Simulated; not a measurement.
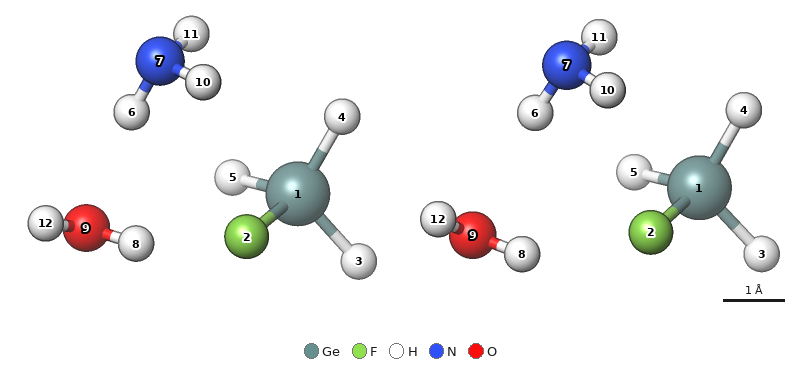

Two geometries of GeNH8OF, drawn at one scale. One is the start of a relaxation, the other its converged end. A ball-and-stick model, seen at a tilt.

These are results of an electronic-structure code, RKS PBE-D4/def2-SVP, not measurements. Settings: no spin polarisation; force threshold 0.03 eV/Å; at most 50 steps.

Which geometry has the lower energy?

Answer. The left one is the relaxed one. The run was meant to prepare an end point of a later path (reaction) calculation, from a guessed geometry; whether the relaxed structure still is that end point isn't judged here. The atom that moves furthest after the best rigid fit is H8 (0.29 Å). Largest moves by element: H 0.29 Å, O 0.26 Å, N 0.14 Å, Ge 0.11 Å, F 0.10 Å. Among the contacts that change: Ge1–F2 1.776 → 1.788 Å, H6–N7 1.026 → 1.034 Å, H8–O9 0.976 → 0.983 Å. The energy falls by 0.062 eV in 5 accepted moves (6 points after the start). The largest force component goes from 0.23 to 0.022 eV/Å. The line search rejected the trial step at point 5 of the run, counted from 0. Cost: 11 s on 2 threads of Intel(R) Xeon(R) Platinum 8488C (Sapphire Rapids), on a shared host, peak memory 0.17 GiB.
